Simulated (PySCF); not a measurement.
**H2SeClF: interaction-energy calculation**

The run: interaction-energy calculation of H2SeClF, SMILES FCl.[SeH2]. Method and program: CCSD(T)/aug-cc-pVDZ and MP2/aug-cc-pVTZ, aug-cc-pVQZ counterpoise interaction energy, frozen core, gas phase (PySCF 2.14.0).

The geometry comes from this level: PBE0-D3(BJ)/def2-TZVPD, rigid scan.

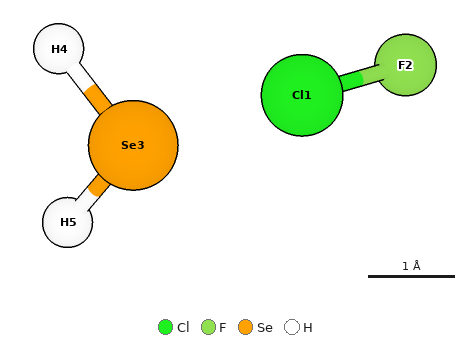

The input geometry (ball-and-stick view, seen at a tilt; atoms are numbered from 1 in the order of the input). Bond lengths as drawn: Cl–F 1.70 Å and H–Se 1.47 Å.

## Summary

```tsv
quantity	value
outcome	converged
T1 diagnostic	0.013
hardware	1 CPU thread, shared host
wall time	4.1 min
peak memory	1.3 GiB
```

## Input
```
{"job": {"kind": "intercc", "basis": "aug-cc-pVDZ", "basis_mid": "aug-cc-pVTZ", "basis_large": "aug-cc-pVQZ"}, "charge": 0, "multiplicity": 1, "parts": [{"atoms": "0-1", "charge": 0, "multiplicity": 1}, {"atoms": "2-4", "charge": 0, "multiplicity": 1}]}
Cl     0.802936    -0.196740     0.244738
F     -0.890928    -0.095441     0.215349
Se     3.588775    -0.369556     0.314847
H      3.720595    -1.108848    -0.947368
H      3.830710     0.906975    -0.370024
```

The first line tells a small driver script what to run in PySCF; the rest is the geometry in Å.

Command:
```bash
OMP_NUM_THREADS=1 python <driver script> task.json out
```

## Log
```
part 1, own basis, geometry of the cluster: E = -558.8983520073 (as before)

part 2, own basis, geometry of the cluster: E = -2401.0489639177 (as before)

part 1, own basis, relaxed alone: E = -558.9045103078 (as before)

part 2, own basis, relaxed alone: E = -2401.0489940041 (as before)

cluster
final grid: 6400 points
cycle   1  E = -2959.9422117523  dE = -1.965e-02  |g| = 5.693e-02  |ddm| = 5.857e-01
cycle   2  E = -2959.9453220431  dE = -3.110e-03  |g| = 2.470e-02  |ddm| = 1.708e-01
cycle   3  E = -2959.9460783157  dE = -7.563e-04  |g| = 1.046e-02  |ddm| = 9.882e-02
cycle   4  E = -2959.9461602144  dE = -8.190e-05  |g| = 3.295e-03  |ddm| = 3.579e-02
cycle   5  E = -2959.9461672775  dE = -7.063e-06  |g| = 1.876e-03  |ddm| = 8.993e-03
cycle   6  E = -2959.9461685738  dE = -1.296e-06  |g| = 4.043e-04  |ddm| = 3.517e-03
cycle   7  E = -2959.9461687025  dE = -1.287e-07  |g| = 1.347e-04  |ddm| = 1.351e-03
cycle   8  E = -2959.9461687130  dE = -1.041e-08  |g| = 3.059e-05  |ddm| = 4.094e-04
cycle   9  E = -2959.9461687136  dE = -6.212e-10  |g| = 1.073e-05  |ddm| = 8.257e-05
converged SCF energy = -2959.9461687136

part 1 in the basis of the cluster
final grid: 6400 points
cycle   1  E = -558.8985136987  dE = -1.586e-04  |g| = 2.249e-03  |ddm| = 3.018e-01
cycle   2  E = -558.8985155830  dE = -1.884e-06  |g| = 3.006e-04  |ddm| = 3.391e-02
cycle   3  E = -558.8985156220  dE = -3.900e-08  |g| = 7.980e-05  |ddm| = 4.894e-03
cycle   4  E = -558.8985156231  dE = -1.087e-09  |g| = 2.866e-05  |ddm| = 1.576e-04
cycle   5  E = -558.8985156232  dE = -1.804e-10  |g| = 5.895e-06  |ddm| = 6.190e-05
converged SCF energy = -558.8985156232

part 2 in the basis of the cluster
final grid: 6400 points
cycle   1  E = -2401.0489971357  dE = -3.663e-05  |g| = 1.216e-03  |ddm| = 1.454e-01
cycle   2  E = -2401.0489977612  dE = -6.256e-07  |g| = 2.201e-04  |ddm| = 1.962e-02
cycle   3  E = -2401.0489977843  dE = -2.309e-08  |g| = 7.190e-05  |ddm| = 3.623e-03
cycle   4  E = -2401.0489977852  dE = -9.163e-10  |g| = 1.129e-05  |ddm| = 3.958e-04
converged SCF energy = -2401.0489977852

Interaction energy (kcal/mol)
  counterpoise       -7.102
  uncorrected        -8.542
  dispersion part     0.000
  deformation         0.939
  binding            -6.163

Decomposition of the uncorrected value (kcal/mol)
  electrostatic     -19.436
  Pauli              34.972
  orbital           -14.816
  dispersion          0.000
  correlation        -9.262

Charge of each part in the cluster: -0.065 0.065
part 1, own basis, geometry of the cluster: E = -558.9097984745 (as before)

part 2, own basis, geometry of the cluster: E = -2401.0522920257 (as before)

part 1, own basis, relaxed alone: E = -558.9162982494 (as before)

part 2, own basis, relaxed alone: E = -2401.0523250647 (as before)

cluster
final grid: 6400 points
cycle   1  E = -2959.9570586950  dE = -1.959e-02  |g| = 5.804e-02  |ddm| = 5.432e-01
cycle   2  E = -2959.9601915360  dE = -3.133e-03  |g| = 2.531e-02  |ddm| = 1.613e-01
cycle   3  E = -2959.9609389342  dE = -7.474e-04  |g| = 1.137e-02  |ddm| = 9.558e-02
cycle   4  E = -2959.9610417313  dE = -1.028e-04  |g| = 3.368e-03  |ddm| = 3.976e-02
cycle   5  E = -2959.9610492386  dE = -7.507e-06  |g| = 1.902e-03  |ddm| = 9.883e-03
cycle   6  E = -2959.9610505582  dE = -1.320e-06  |g| = 4.484e-04  |ddm| = 3.997e-03
cycle   7  E = -2959.9610506961  dE = -1.379e-07  |g| = 1.702e-04  |ddm| = 1.424e-03
cycle   8  E = -2959.9610507107  dE = -1.464e-08  |g| = 4.101e-05  |ddm| = 5.542e-04
cycle   9  E = -2959.9610507116  dE = -8.895e-10  |g| = 1.414e-05  |ddm| = 1.434e-04
converged SCF energy = -2959.9610507116

part 1 in the basis of the cluster
final grid: 6400 points
cycle   1  E = -558.9098557408  dE = -5.431e-05  |g| = 1.278e-03  |ddm| = 2.334e-01
cycle   2  E = -558.9098563588  dE = -6.180e-07  |g| = 1.604e-04  |ddm| = 2.509e-02
cycle   3  E = -558.9098563707  dE = -1.183e-08  |g| = 2.945e-05  |ddm| = 3.502e-03
cycle   4  E = -558.9098563708  dE = -1.409e-10  |g| = 1.431e-05  |ddm| = 1.048e-04
converged SCF energy = -558.9098563708

part 2 in the basis of the cluster
final grid: 6400 points
cycle   1  E = -2401.0522966490  dE = -6.936e-06  |g| = 4.567e-04  |ddm| = 9.150e-02
cycle   2  E = -2401.0522967419  dE = -9.294e-08  |g| = 6.458e-05  |ddm| = 1.145e-02
cycle   3  E = -2401.0522967450  dE = -3.105e-09  |g| = 9.278e-06  |ddm| = 2.287e-03
cycle   4  E = -2401.0522967451  dE = -7.185e-11  |g| = 3.862e-06  |ddm| = 2.053e-04
converged SCF energy = -2401.0522967451

Interaction energy (kcal/mol)
  counterpoise       -7.952
  uncorrected        -9.086
  dispersion part     0.000
  deformation         1.344
  binding            -6.608

Decomposition of the uncorrected value (kcal/mol)
  electrostatic     -19.000
  Pauli              34.453
  orbital           -14.801
  dispersion          0.000
  correlation        -9.739

Charge of each part in the cluster: -0.066 0.066
part 1 in the basis of the cluster: E(HF) = -558.857460042  E2 = -0.362476163  E(CCSD corr) = -0.377772484  (T) = -0.011200629
part 2 in the basis of the cluster: E(HF) = -2400.975015898  E2 = -0.157507607  E(CCSD corr) = -0.177995326  (T) = -0.005104615
cluster: E(HF) = -2959.830900494  E2 = -0.529704710  E(CCSD corr) = -0.560941405  (T) = -0.017921631

Counterpoise interaction energy (kcal/mol)
  hf_small                   0.989
  mp2_small                 -5.111
  ccsd_small                -2.258
  ccsdt_small               -3.272
  hf_large                   0.692
  mp2_large                 -7.952
  hf_middle                  0.844
  mp2_middle                -7.102
  scs_mp2_large             -5.637
  mp2_limit                 -8.462
  ccsdt_less_mp2             1.839
  ccsdt_limit_estimate      -6.622
  bsse_mp2_large             1.134
```

Hardware used: one thread of Arm Neoverse N1. The machine was shared with other jobs.
